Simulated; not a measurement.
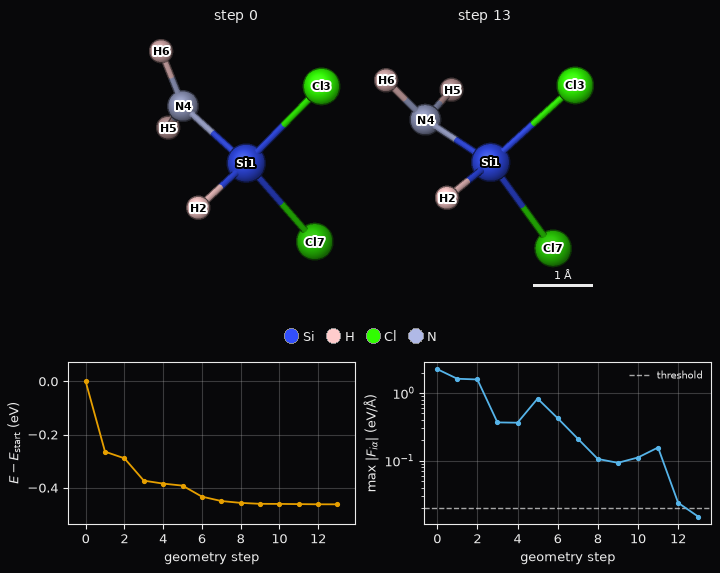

First and last geometry of a relaxation of SiNH3Cl2, with the history of the run. The picture is a ball-and-stick view, seen from a free direction.

The run prepares the start of a later molecular dynamics calculation, from a guessed geometry.

Theory: RKS PBE/STO-3G.

Input
```yaml
crystal:
  periodic: [false, false, false]
  atoms:
    - { symbol: Si, position_ang: [0.0, 0.0, 0.0] }
    - { symbol: H, position_ang: [0.0, 0.0, 1.46] }
    - { symbol: Cl, position_ang: [2.0086, 0.0, -0.7093] }
    - { symbol: "N", position_ang: [-0.8572, 1.4851, -0.6061] }
    - { symbol: H, position_ang: [-1.8773, 1.43, -0.8888] }
    - { symbol: H, position_ang: [-0.3367, 2.4058, -0.6766] }
    - { symbol: Cl, position_ang: [-1.0032, -1.7381, -0.7093] }
basis:
  gaussian: { orbitals: STO-3G }
hamiltonian:
  xc: pbe
relax:
  f_tol: 0.02
  max_steps: 40
```

Command:
```bash
dft run input.yaml --threads 1 --pin off --max-ram 2048MiB --backend cpu --events-out ev --progress --plain --runs-dir out
```

Q: What do the curves and the structures tell?

A: It converged. H5 moves most after the best rigid fit: 0.89 Å. Largest moves by element: H 0.89 Å, Cl 0.27 Å, N 0.26 Å, Si 0.07 Å. Near-neighbour distances that change, for instance: Si1–N4 1.819 → 1.740 Å, Si1–Cl7 2.128 → 2.107 Å, N4–H5 1.060 → 1.052 Å. Bond angles that change, for instance: H5–N4–H6 120.0° → 107.0°, Si1–N4–H6 120.0° → 113.4°, Cl3–Si1–N4 109.5° → 115.8°. The energy falls by 0.462 eV in 13 geometry steps. The largest force component goes from 2.3 to 0.015 eV/Å. The run took 31 s on 1 thread of AMD EPYC 7R43 64-Core Processor (Zen 3) (shared host), peak memory 0.13 GiB.

Limits of the set-up: STO-3G is a minimal basis, so the numbers are rough.
